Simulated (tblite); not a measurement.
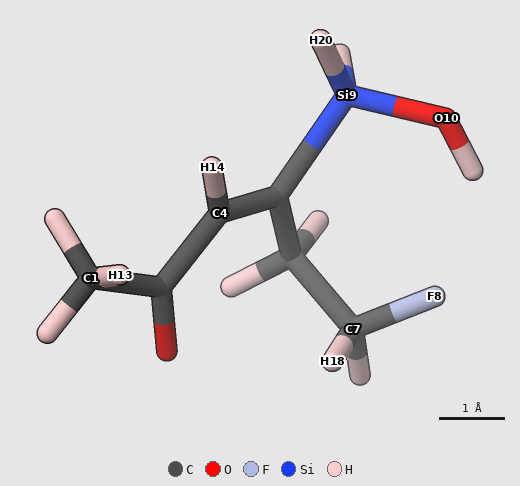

Fig. 1: The structure as given in the input (stick view, seen at a tilt; atoms are numbered from 1 in the order of the input).

**Frequency calculation of C6H11FO2Si**

System: C6H11FO2Si.
Method: GFN2-xTB harmonic vibrations, gas phase (tblite 0.8.0).

It belongs to a series of runs on one base structure; here: H on C replaced by COCH3.

### The input
```
{"job": {"kind": "ir", "xc": "GFN2-xTB", "basis": "xTB"}, "charge": 0, "multiplicity": 1}
C      3.278854    -0.506345    -0.069466
C      1.813646    -0.649853    -0.410987
O      1.434810    -1.358281    -1.323042
C      0.925728     0.134348     0.457957
C     -0.407436     0.020927     0.553468
C     -1.184748    -0.932493    -0.307233
C     -1.479742    -0.326823    -1.675017
F     -2.336019     0.752954    -1.556121
Si    -1.403556     1.106505     1.762555
O     -2.260992     2.226274     0.973768
H      3.442506    -0.758129     0.976555
H      3.876575    -1.156617    -0.702841
H      3.584014     0.527652    -0.221019
H      1.432239     0.834385     1.108455
H     -2.129615    -1.193195     0.174456
H     -0.609308    -1.841651    -0.489738
H     -1.983397    -1.045806    -2.326521
H     -0.569048     0.041326    -2.151731
H     -2.277015     0.194057     2.507371
H     -0.508154     1.886772     2.603874
H     -2.648263     2.060936     0.114785
```

The first line tells a small driver script what to run in tblite; the rest is the geometry in Å.

Hardware: 1 CPU thread, shared host.

Run as:
```bash
OMP_NUM_THREADS=1 python <driver script> task.json out
```

### The program's output
```
mode    cm-1     km/mol
  1      32.2      1.13
  2      42.5      1.82
  3      72.4      5.73
  4     103.7      4.68
  5     128.3      3.21
  6     134.8      1.66
  7     154.9      2.89
  8     188.6      2.51
  9     202.8      1.62
 10     261.4      5.62
 11     331.9     83.07
 12     346.0     78.10
 13     376.9      2.87
 14     403.0      7.09
 15     511.1     11.54
 16     534.7     88.58
 17     568.9     15.09
 18     602.7      9.86
 19     611.2      6.34
 20     735.2     74.40
 21     747.5     17.28
 22     778.0    225.69
 23     828.0    510.88
 24     838.8     24.42
 25     877.4     14.33
 26     894.3      3.72
 27     927.8    108.58
 28     948.3    105.08
 29     983.8     44.87
 30     990.6     39.07
 31    1048.9     32.85
 32    1059.3     19.62
 33    1119.9     42.28
 34    1172.1     65.10
 35    1190.3    144.58
 36    1221.0     26.10
 37    1300.4      7.37
 38    1316.3     13.43
 39    1337.7     15.12
 40    1366.3     31.91
 41    1441.0      2.94
 42    1450.4      7.61
 43    1456.2      7.04
 44    1461.5      8.52
 45    1623.3     71.16
 46    1716.4    236.47
 47    2227.9    333.89
 48    2326.4    251.26
 49    2966.9     25.07
 50    2974.8     15.31
 51    2987.8      6.42
 52    2993.1     28.51
 53    3019.1     11.26
 54    3026.5      5.69
 55    3054.6     13.20
 56    3061.6     35.94
 57    3612.9     71.68
```

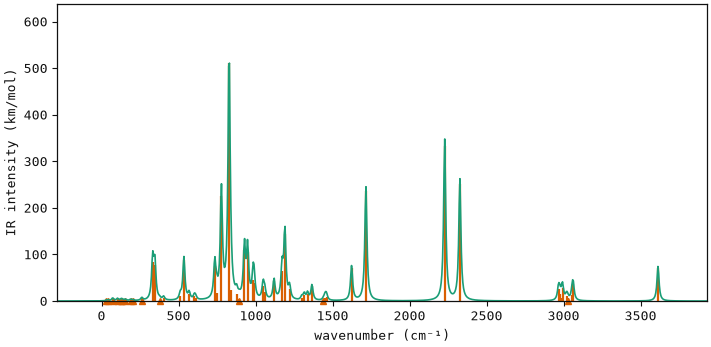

Fig. 2: Harmonic infrared spectrum, unscaled: sticks (degenerate modes added up, dark ones marked on the axis) with a Lorentzian envelope of 16 cm⁻¹ full width, scaled to the tallest stick. 57 modes from 32 to 3613 cm⁻¹, none imaginary. The strongest line is at 828 cm⁻¹ (511 km/mol).

### Key numbers

```tsv
quantity	value
outcome	converged
total energy	−899.9149 eV
zero-point energy	98.1980 kcal/mol
wall time	0.97 s
peak memory	0.18 GiB
```

Hardware: one thread of Arm Neoverse V1. The machine was shared with other jobs.
